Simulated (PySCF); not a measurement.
**CCSDT/STO-6G run of CSe (SMILES [C][Se])**

What is the vertical singlet–triplet gap of CSe at CCSDT/STO-6G? The job is set up through a Python script.

Program for the calculation: PySCF 2.14.0.

## Step 1: The molecule

CSe: 2 atoms, total charge 0, spin state singlet. SMILES: `[C][Se]`. Geometry: relaxed at PBE0-D4/def2-TZVP.

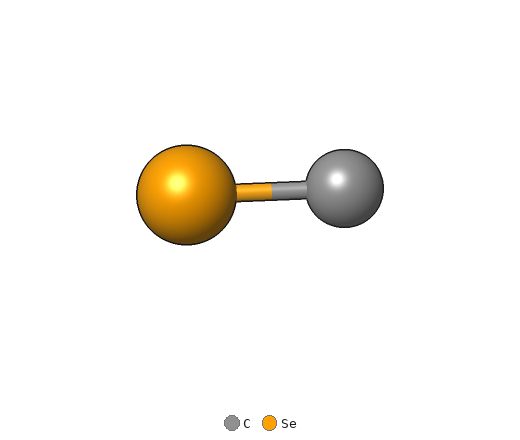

The structure, seen from a chosen angle (carbon grey, selenium orange).

## Step 2: The energy at CCSDT/STO-6G

Input file geometry.xyz:

```xyz
2
CSe
C      0.000000     0.000000    -0.008520
Se     0.000000     0.000000     1.662780
```

Input file calc.py:

```python
from pyscf import gto, cc

molecule = gto.Mole()
molecule.atom = 'geometry.xyz'
molecule.basis = 'sto-6g'
molecule.verbose = 3
molecule.max_memory = 1860
molecule.charge = 0
molecule.build()

mf = molecule.RHF()
mf.conv_tol = 1e-10
mf.kernel()
if not mf.converged:
    mf = mf.newton().run(mf.mo_coeff, mf.mo_occ)

mycc = cc.CCSDT(mf, frozen=10)
mycc.kernel()
energy = mycc.e_tot
print('E = %.10f Eh' % energy)
```

The run is started by

```
OMP_NUM_THREADS=1 python calc.py
```

Output:

```text
converged SCF energy = -2425.33896802459
_make_eris_incore_RCCSDT

WARN: A large `blksize` is being used, which may cause large memory consumption
      for storing contraction intermediates. If memory is sufficient, consider using
      `pyscf.cc.rccsdt_highm.RCCSDT` instead.

RCCSDT converged
E(RCCSDT) = -2425.466722920882   E_corr = -0.1277548962943623
E_corr(same-spin) = -0.0251606296660431
E_corr(oppo-spin) = -0.102594266628319
E = -2425.4667229209 Eh
```

Wall time 1.9 s (1 thread of Arm Neoverse V1, shared host); peak memory 0.12 GiB.

## Step 3: The triplet, same level

Input file run.py:

```python
from pyscf import gto, cc

mol = gto.M(
    atom='''
C      0.000000     0.000000    -0.016100
Se     0.000000     0.000000     3.142199
''',
    spin=2,
    basis='sto-6g',
    max_memory=1860,
    verbose=4,
    unit='bohr',
)

mf = mol.UHF()
mf.conv_tol = 1e-10
mf.kernel()
if not mf.converged:
    mf = mf.newton().run(mf.mo_coeff, mf.mo_occ)

mycc = cc.CCSDT(mf, frozen=10)
mycc.kernel()
etot = mycc.e_tot
print('Final energy', etot)
```

The run is started by

```
OMP_NUM_THREADS=1 python run.py
```

Output:

```text
PySCF version 2.14.0

[INPUT] num. atoms = 2
[INPUT] num. electrons = 40
[INPUT] charge = 0
[INPUT] spin (= nelec alpha-beta = 2S) = 2
[INPUT] symmetry False subgroup None
[INPUT] Mole.unit = bohr
[INPUT] Symbol           X                Y                Z      unit          X                Y                Z       unit  Magmom
[INPUT]  1 C      0.000000000000   0.000000000000  -0.008519753096 AA    0.000000000000   0.000000000000  -0.016100000000 Bohr   0.0
[INPUT]  2 Se     0.000000000000   0.000000000000   1.662780102976 AA    0.000000000000   0.000000000000   3.142199000000 Bohr   0.0

nuclear repulsion = 64.5917311818799
number of shells = 11
number of NR pGTOs = 138
number of NR cGTOs = 23
basis = sto-6g
ecp = {}

******** <class 'pyscf.scf.uhf.UHF'> ********
method = UHF
initial guess = minao
damping factor = 0
level_shift factor = 0
DIIS = <class 'pyscf.scf.diis.CDIIS'>
diis_start_cycle = 1
diis_space = 8
diis_damp = 0
SCF conv_tol = 1e-10
SCF conv_tol_grad = None
SCF max_cycles = 50
direct_scf = True
direct_scf_tol = 1e-13
number electrons alpha = 21  beta = 19
Set gradient conv threshold to 1e-05
init E= -2422.52249280589

[... the frontier-level lines of each cycle are left out ...]



cycle= 1 E= -2425.15026978816  delta_E= -2.63  |g|= 0.341  |ddm|= 1.77
cycle= 2 E= -2425.20700345675  delta_E= -0.0567  |g|= 0.261  |ddm|= 1.02
cycle= 3 E= -2425.26723291534  delta_E= -0.0602  |g|= 0.0506  |ddm|= 0.434
cycle= 4 E= -2425.27473570443  delta_E= -0.0075  |g|= 0.0324  |ddm|= 0.18
cycle= 5 E= -2425.28109331512  delta_E= -0.00636  |g|= 0.0305  |ddm|= 0.175
cycle= 6 E= -2425.28313100336  delta_E= -0.00204  |g|= 0.0306  |ddm|= 0.0549
cycle= 7 E= -2425.27415686984  delta_E= 0.00897  |g|= 0.03  |ddm|= 0.246
cycle= 8 E= -2425.21174979265  delta_E= 0.0624  |g|= 0.169  |ddm|= 0.968
cycle= 9 E= -2425.26255020274  delta_E= -0.0508  |g|= 0.0507  |ddm|= 0.67
cycle= 10 E= -2425.26802184886  delta_E= -0.00547  |g|= 0.0445  |ddm|= 0.16
[... cycles 11 to 40 left out ...]
cycle= 41 E= -2425.28264515106  delta_E= -0.0134  |g|= 0.0303  |ddm|= 0.38
cycle= 42 E= -2425.20450678484  delta_E= 0.0781  |g|= 0.17  |ddm|= 1.29
cycle= 43 E= -2425.28725831284  delta_E= -0.0828  |g|= 0.072  |ddm|= 1.48
cycle= 44 E= -2425.28438221045  delta_E= 0.00288  |g|= 0.0606  |ddm|= 0.133
cycle= 45 E= -2425.28519939124  delta_E= -0.000817  |g|= 0.103  |ddm|= 0.319
cycle= 46 E= -2425.29046060278  delta_E= -0.00526  |g|= 0.0463  |ddm|= 0.249
cycle= 47 E= -2425.24675395783  delta_E= 0.0437  |g|= 0.0755  |ddm|= 1.14
cycle= 48 E= -2425.18461112993  delta_E= 0.0621  |g|= 0.183  |ddm|= 0.613
cycle= 49 E= -2425.27909219248  delta_E= -0.0945  |g|= 0.101  |ddm|= 2.16
cycle= 50 E= -2425.27216960076  delta_E= 0.00692  |g|= 0.0992  |ddm|= 1.14
SCF not converged.
SCF energy = -2425.27216960076 after 50 cycles  <S^2> = 2.099191  2S+1 = 3.0654141

******** <class 'pyscf.soscf.newton_ah.SecondOrderUHF'> ********
method = SecondOrderUHF
initial guess = minao
damping factor = 0
level_shift factor = 0
DIIS = <class 'pyscf.scf.diis.CDIIS'>
diis_start_cycle = 1
diis_space = 8
diis_damp = 0
SCF conv_tol = 1e-10
SCF conv_tol_grad = None
SCF max_cycles = 50
direct_scf = True
direct_scf_tol = 1e-13
number electrons alpha = 21  beta = 19
******** <class 'pyscf.scf.uhf.UHF'> Newton solver flags ********
SCF tol = 1e-10
conv_tol_grad = None
max. SCF cycles = 50
direct_scf = True
direct_scf_tol = 1e-13
max_cycle_inner = 12
max_stepsize = 0.05
ah_start_tol = 1e+09
ah_level_shift = 0
ah_conv_tol = 1e-12
ah_lindep = 1e-14
ah_start_cycle = 1
ah_max_cycle = 40
ah_grad_trust_region = 2.5
kf_interval = 4
kf_trust_region = 5
canonicalization = True
Set conv_tol_grad to 1e-05
Initial guess E= -2425.27216960076  |g|= 0.0992397
macro= 0  E= -2425.29785112945  delta_E= -0.0256815  |g|= 0.0275735  3 KF 15 JK
macro= 1  E= -2425.30174065835  delta_E= -0.00388953  |g|= 0.00384615  3 KF 9 JK
macro= 2  E= -2425.3017450747  delta_E= -4.41635e-06  |g|= 5.1824e-05  2 KF 9 JK
macro= 3  E= -2425.3017450747  delta_E= 3.18323e-12  |g|= 1.44488e-06  1 KF 2 JK
Canonicalize SCF orbitals
macro X = 4  E=-2425.3017450747  |g|= 1.44488e-06  total 10 KF 40 JK
converged SCF energy = -2425.3017450747  <S^2> = 2.5757598  2S+1 = 3.3619993

******** <class 'pyscf.cc.uccsdt.UCCSDT'> ********
UCCSDT nocc = (np.int64(11), np.int64(9)), nmo = (13, 13)
Allocating only the i<=j<=k part of the T3 amplitude in memory
frozen orbitals 10
max_cycle = 50
conv_tol = 1e-07
conv_tol_normt = 1e-06
diis with the T3 amplitude
diis_space = 6
diis_start_cycle = 0
diis_start_energy_diff = 1e+09
einsum_backend: numpy
_make_eris_incore_UCCSDT
blksize_o_aaa     8    blksize_v_aaa     4
blksize_o_aab     8    blksize_v_aab     4

WARN: A large `blksize_v_aaa` is being used, which may cause large memory consumption
      for storing contraction intermediates. If memory is sufficient, consider using
      `pyscf.cc.uccsdt_highm.UCCSDT` instead.

WARN: A large `blksize_v_aab` is being used, which may cause large memory consumption
      for storing contraction intermediates. If memory is sufficient, consider using
      `pyscf.cc.uccsdt_highm.UCCSDT` instead.

Approximate memory usage estimate
    T3 memory                55.2 KB
    R3 memory                55.2 KB
    ERIs memory               669 KB
    T1-ERIs memory            669 KB
    Intermediates memory      669 KB
    Block workspace           484 KB
Init t2, MP2 energy = -0.0321773293747976
Init E_corr(UCCSDT) = -0.0321773293748615
cycle =  1  E_corr(UCCSDT) = -0.039649033771  dE = -7.471704395645e-03  norm(d tamps) = 7.55867691e-02
cycle =  2  E_corr(UCCSDT) = -0.045005424627  dE = -5.356390856703e-03  norm(d tamps) = 5.72197490e-02
cycle =  3  E_corr(UCCSDT) = -0.058571877434  dE = -1.356645280716e-02  norm(d tamps) = 4.68870564e-02
cycle =  4  E_corr(UCCSDT) = -0.062718219365  dE = -4.146341930385e-03  norm(d tamps) = 2.23049852e-02
cycle =  5  E_corr(UCCSDT) = -0.063237693247  dE = -5.194738826224e-04  norm(d tamps) = 1.45301859e-02
cycle =  6  E_corr(UCCSDT) = -0.064915695939  dE = -1.678002691144e-03  norm(d tamps) = 1.05265941e-02
cycle =  7  E_corr(UCCSDT) = -0.065483871197  dE = -5.681752589199e-04  norm(d tamps) = 7.40098035e-03
cycle =  8  E_corr(UCCSDT) = -0.066038523611  dE = -5.546524134554e-04  norm(d tamps) = 3.60964681e-03
cycle =  9  E_corr(UCCSDT) = -0.066240165876  dE = -2.016422650994e-04  norm(d tamps) = 1.70035691e-03
cycle = 10  E_corr(UCCSDT) = -0.066244138813  dE = -3.972936588534e-06  norm(d tamps) = 6.72835392e-04
cycle = 11  E_corr(UCCSDT) = -0.066254359185  dE = -1.022037233797e-05  norm(d tamps) = 3.54338821e-04
cycle = 12  E_corr(UCCSDT) = -0.066243692061  dE =  1.066712436981e-05  norm(d tamps) = 2.03390112e-04
cycle = 13  E_corr(UCCSDT) = -0.066236588321  dE =  7.103739282241e-06  norm(d tamps) = 9.37679525e-05
cycle = 14  E_corr(UCCSDT) = -0.066231297481  dE =  5.290840509084e-06  norm(d tamps) = 4.98445527e-05
cycle = 15  E_corr(UCCSDT) = -0.066228282072  dE =  3.015409098958e-06  norm(d tamps) = 2.97553219e-05
cycle = 16  E_corr(UCCSDT) = -0.066227017160  dE =  1.264911670004e-06  norm(d tamps) = 1.82031831e-05
cycle = 17  E_corr(UCCSDT) = -0.066225931841  dE =  1.085318930297e-06  norm(d tamps) = 1.41866962e-05
cycle = 18  E_corr(UCCSDT) = -0.066225052509  dE =  8.793318470174e-07  norm(d tamps) = 1.03262610e-05
cycle = 19  E_corr(UCCSDT) = -0.066224465131  dE =  5.873783690546e-07  norm(d tamps) = 6.81757959e-06
cycle = 20  E_corr(UCCSDT) = -0.066224085968  dE =  3.791624564181e-07  norm(d tamps) = 4.39225405e-06
cycle = 21  E_corr(UCCSDT) = -0.066223813531  dE =  2.724369193019e-07  norm(d tamps) = 2.96658944e-06
cycle = 22  E_corr(UCCSDT) = -0.066223615714  dE =  1.978178180012e-07  norm(d tamps) = 1.82777476e-06
cycle = 23  E_corr(UCCSDT) = -0.066223531027  dE =  8.468643539206e-08  norm(d tamps) = 9.49706436e-07
UCCSDT converged
E(UCCSDT) = -2425.367968605723   E_corr = -0.06622353102721953
E_corr(same-spin) = -0.00817336698581913
E_corr(oppo-spin) = -0.0580501640414004
Final energy -2425.3679686057226
```

Run time: 2.9 s. Hardware: 1 thread of Arm Neoverse V1, shared host; peak memory 0.12 GiB.

## Step 4: Results

Level: CCSDT/STO-6G, 10 core orbitals frozen.

| quantity | value |
| --- | --- |
| singlet: total energy | -2425.46672 Eh |
| singlet: dipole moment (Hartree–Fock density) | 0.15 D |
| singlet: HOMO energy (Hartree–Fock orbitals) | -9.28 eV |
| singlet: LUMO energy (Hartree–Fock orbitals) | 5.38 eV |
| singlet: HOMO–LUMO gap (Hartree–Fock orbitals) | 14.66 eV |
| singlet: correlation energy (10 core orbitals frozen) | -127.8 mEh |
| singlet: T1 diagnostic | 0.021 |
| triplet: total energy | -2425.36797 Eh |
| triplet: dipole moment (Hartree–Fock density) | 0.94 D |
| triplet: HOMO energy (Hartree–Fock orbitals) (highest over α and β) | -5.62 eV |
| triplet: LUMO energy (Hartree–Fock orbitals) (lowest over α and β) | 4.20 eV |
| triplet: correlation energy (10 core orbitals frozen) | -66.2 mEh |
| triplet: ⟨S²⟩ | 2.576 |
| triplet: T1 diagnostic | 0.055 |
| vertical energy of the triplet above the singlet | 2.687 eV |

In words: At this shape the triplet lies 2.69 eV (62 kcal/mol) above the singlet. The T1 diagnostic (singlet) of 0.021 is above the customary mark of 0.02, so a single reference may not serve. ⟨S²⟩ (triplet) is 2.58 where a pure triplet has 2.00: the reference is spin-contaminated. The T1 diagnostic (triplet) of 0.055 is above the customary mark of 0.045, so a single reference may not serve.
